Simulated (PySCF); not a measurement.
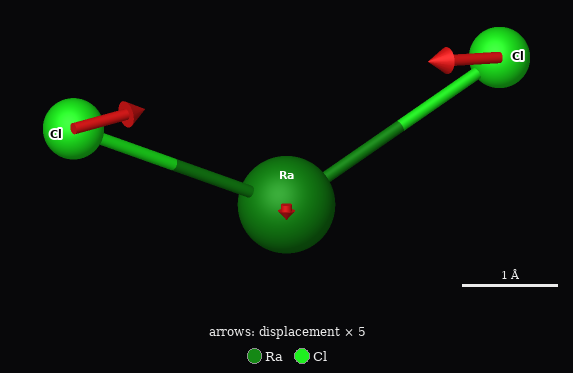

A relaxation of RaCl2. The starting structure is drawn; red arrows show the displacements, magnified 5 times. The two geometries are superimposed by the best rigid fit.

The picture is a ball-and-stick view, seen at a tilt.

Computed with RKS PBE0, Ra CRENBL with ECP78, Cl def2-SVP; non-relativistic Hamiltonian with scalar-relativistic core potentials; density fitting in PySCF. (symmetry kept (C2v))

Question: Atoms of which element are displaced furthest, and by how much?

Answer: Chlorine: up to 0.18 Å, against 0.03 Å for radium.

Question: What did the optimiser do to the structure, and how much energy did it gain?

Answer: The largest moves after the best rigid fit, 0.18 Å, are those of Cl atoms. By element the largest moves are Cl 0.18 Å, Ra 0.03 Å. Among the contacts that change: Cl–Ra 2.967 → 2.823 Å. Among the angles between lasting bonds that change: Cl–Ra–Cl 131.8° → 126.9°. The energy falls by 0.140 eV in 34 geometry steps. Largest force component: 0.85 eV/Å at the start, 0.0056 eV/Å at the end. Cost: 80 s on 2 threads of Arm Neoverse V2 (shared host), peak memory 0.41 GiB.
